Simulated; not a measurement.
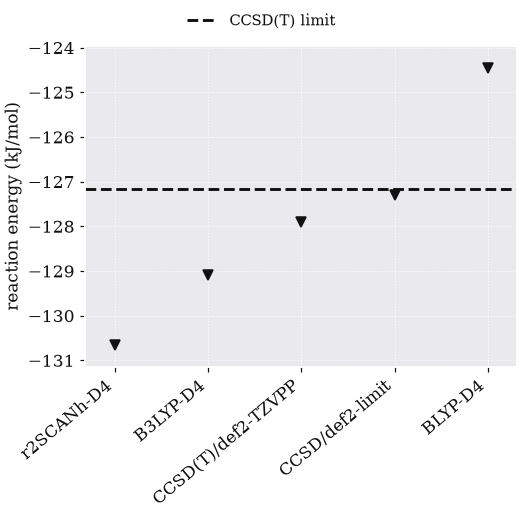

Electronic reaction energy of B₂H₃O₂F (OBB(O)F) + C₂H₇N (CNC) → C₂H₇BFNO (CN(C)B(O)F) + BH₃O (BO) (SMILES in brackets) at several levels (functionals in def2-TZVPP unless a basis is named), isolated molecules at PBE0-D4 triple-zeta geometries, minima by their frequencies, no zero-point or thermal terms. The line is frozen-core CCSD(T) at the basis limit (MP2 extrapolated from triple and quadruple zeta, plus CCSD(T) less MP2 in a smaller set). The distance of CCSD(T)/def2-TZVPP to the limit includes basis error.

Which level comes closest to the line (CCSD(T) limit), and which misses most?

Answer. Closest CCSD/def2-limit (−127.3 kJ/mol), against −127.2 kJ/mol; farthest r2SCANh-D4 (−130.6 kJ/mol).

What range do the values span, the line included?

Answer. From −130.6 kJ/mol (r2SCANh-D4) to −124.5 kJ/mol (BLYP-D4).

Note: one conformer of each flexible molecule.
